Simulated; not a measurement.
# C3H6O2 (propionic acid): RPA@PBE0/6-31G(d) (spherical functions)

What is the electronic atomisation energy of C3H6O2 (propionic acid) at RPA@PBE0/6-31G* (spherical functions)? 

The results are computed with an electronic-structure code.

61 further runs of the same task are left out: 61 set aside as unsound or not needed. Runs told in other sessions of the task aren't counted.

## 1. The system as given

C3H6O2 has 11 atoms, charge 0, and is taken as a singlet. As SMILES, `CCC(=O)O`. Geometry: relaxed at PBE0-D4/def2-TZVP. This is one conformer, not always the lowest.

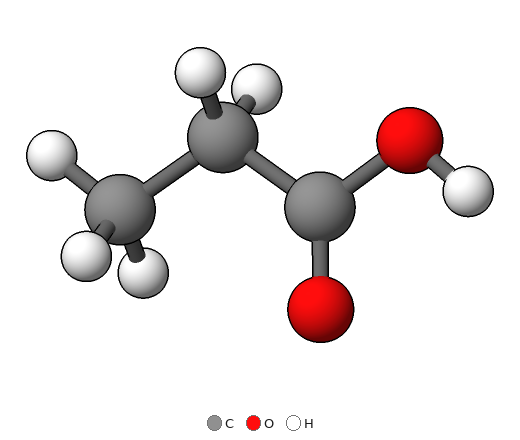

Viewed from a chosen angle; carbon grey, oxygen red, hydrogen white.

## 2. The energy at RPA@PBE0/6-31G(d) (spherical functions)

Contents of in.yaml:

```yaml
basis:
  gaussian:
    orbitals: 6-31G_st_-spherical.json
crystal:
  periodic: [false, false, false]
  atoms:
    - {symbol: C, position_ang: [-0.783540, 1.128090, 0.546590]}
    - {symbol: C, position_ang: [0.341270, 0.117580, 0.477050]}
    - {symbol: C, position_ang: [0.234880, -0.799450, -0.706330]}
    - {symbol: O, position_ang: [-0.627890, -0.777290, -1.540880]}
    - {symbol: O, position_ang: [1.247060, -1.686370, -0.738830]}
    - {symbol: H, position_ang: [-1.752370, 0.631450, 0.613470]}
    - {symbol: H, position_ang: [-0.800920, 1.756460, -0.344810]}
    - {symbol: H, position_ang: [-0.664880, 1.771580, 1.419910]}
    - {symbol: H, position_ang: [1.320940, 0.603390, 0.424350]}
    - {symbol: H, position_ang: [0.378780, -0.510780, 1.372740]}
    - {symbol: H, position_ang: [1.106680, -2.234670, -1.523290]}
hamiltonian:
  xc: {name: PBE0}
correlation:
  method: rpa
  frozen_orbitals: {C: 1, H: 0, O: 1}
accuracy: high
```

The basis set 6-31G* is read from a file made from the Basis Set Exchange's data (not shown).

Run with:

```console
dft run in.yaml --threads 1 --pin off --max-ram 3480MiB --events-out events.jsonl --progress --plain --runs-dir runs
```

Output:

```text
Warning: RAYON_NUM_THREADS=1 ignored (pool sized by the plan → 1); use --threads N
Functional definition: PBE0
  name "PBE0"
  parameter a = 0.25
  parameter kappa = 0.804
  parameter beta = 0.06672455060314922
  exchange = (1 - a)*pbe_x(kappa = kappa, mu = beta*pi^2/3) + a*exact_x
  correlation = pbe_c(beta = beta)
2006 factors; integrals over basis functions are off by at most 3.4e-9 eV
mean field evaluation 1: about -7288.2001 eV, gradient 5.8e1 eV
mean field evaluation 2: about -7288.5288 eV, gradient 5.8e1 eV
mean field evaluation 4: about -7294.5573 eV, gradient 1.8e1 eV
mean field evaluation 8: about -7295.1480 eV, gradient 1.3e0 eV
mean field evaluation 16: about -7295.1514 eV, gradient 9.3e-5 eV
mean field -7295.15144863 eV, -268.0918709059 hartree, gradient 5.5e-9 eV, S^2 0.000000; 0 other end points of the search recorded, 0 dependent functions left out
5 core orbitals not correlated: weight in the atoms' cores, before any rotation towards them, 1.000 or more for the frozen orbitals, at most 0.000 for the correlated occupied ones
reference -7260.58364890 eV, -266.8215276966 hartree; 15, 15 occupied and 62, 62 virtual orbitals, 2006 factors
Total energy: -7288.44966913 eV, -267.8455850519 hartree
```

Wall time 11 s (1 thread of Arm Neoverse V2, shared host); peak memory 0.3 GiB.

## 3. The C atom at the same level

Contents of in.yaml:

```yaml
crystal:
  periodic: [false, false, false]
  atoms:
    - {symbol: C, position_ang: [0.000000, 0.000000, 0.000000]}
basis:
  gaussian:
    orbitals: 6-31G_st_-spherical.json
hamiltonian:
  xc: {name: PBE0}
correlation:
  method: rpa
  frozen_orbitals: {C: 1}
magnetization:
  spin_polarized: true
  initial_magnetization: 2
accuracy: high
```

The basis set 6-31G* is read from a file made from the Basis Set Exchange's data (not shown).

Run the same way, it converges to -37.78937 Eh (log not shown).

## 4. The H atom

Contents of job.yaml:

```yaml
crystal:
  periodic: [false, false, false]
  atoms:
    - {symbol: H, position_ang: [0.000000, 0.000000, 0.000000]}
basis:
  gaussian: {orbitals: "6-31G*"}
magnetization: {spin_polarized: true, initial_magnetization: 1}
hamiltonian: {xc: pbe0}
correlation: {method: rpa, frozen_orbitals: {H: 0}}
accuracy: high
```

Run with:

```console
dft run job.yaml --threads 1 --pin off --max-ram 3480MiB --events-out events.jsonl --progress --plain --runs-dir runs
```

Output:

```text
Warning: RAYON_NUM_THREADS=1 ignored (pool sized by the plan → 1); use --threads N
Functional definition: PBE0
  name "PBE0"
  parameter a = 0.25
  parameter kappa = 0.804
  parameter beta = 0.06672455060314922
  exchange = (1 - a)*pbe_x(kappa = kappa, mu = beta*pi^2/3) + a*exact_x
  correlation = pbe_c(beta = beta)
3 factors; integrals over basis functions are off by at most 5.4e-10 eV
mean field evaluation 1: about -13.5805 eV, gradient 4.1e-1 eV
mean field evaluation 2: about -13.5800 eV, gradient 4.0e-1 eV
mean field evaluation 4: about -13.5815 eV, gradient 1.0e-5 eV
mean field evaluation 8: about -13.5815 eV, gradient 5.5e-9 eV
mean field -13.58145828 eV, -0.4991093860 hartree, gradient 2.6e-8 eV, S^2 0.750000; 0 other end points of the search recorded, 0 dependent functions left out
reference -13.55751381 eV, -0.4982294428 hartree; 1, 0 occupied and 1, 2 virtual orbitals, 3 factors
Total energy: -13.69548493 eV, -0.5032997880 hartree
```

Run time: 0.1 s. Hardware: 1 thread of Arm Neoverse V2, shared host.

## 5. The O atom at the same level

Contents of run.yaml:

```yaml
crystal:
  periodic: [false, false, false]
  atoms:
    - {symbol: O, position_ang: [0.000000, 0.000000, 0.000000]}
basis:
  gaussian:
    orbitals: 6-31G_st_-spherical.json
total_charge: 0
magnetization:
  spin_polarized: true
  initial_magnetization: 2
hamiltonian:
  xc: pbe0
correlation:
  method: rpa
  frozen_orbitals: {O: 1}
accuracy: high
```

The basis set 6-31G* is read from a file made from the Basis Set Exchange's data (not shown).

Run the same way, it converges to -74.94249 Eh (log not shown).

## 6. Results

At RPA@PBE0/6-31G* (spherical functions), 5 core orbitals frozen:

```
                                  quantity          value
                    molecule: total energy  -267.84559 Eh
molecule: RPA correlation energy (valence)    -1024.1 mEh
                      C atom: total energy   -37.78937 Eh
  C atom: RPA correlation energy (valence)     -110.0 mEh
 C atom: ⟨S²⟩ of the reference determinant          2.002
                      H atom: total energy    -0.50330 Eh
            H atom: RPA correlation energy       -5.1 mEh
 H atom: ⟨S²⟩ of the reference determinant          0.750
                      O atom: total energy   -74.94249 Eh
  O atom: RPA correlation energy (valence)     -160.4 mEh
 O atom: ⟨S²⟩ of the reference determinant          2.002
             electronic atomisation energy      42.795 eV
```

In words: Taking the molecule apart into free atoms costs 42.80 eV (4129 kJ/mol), before zero-point energy and without spin-orbit coupling.
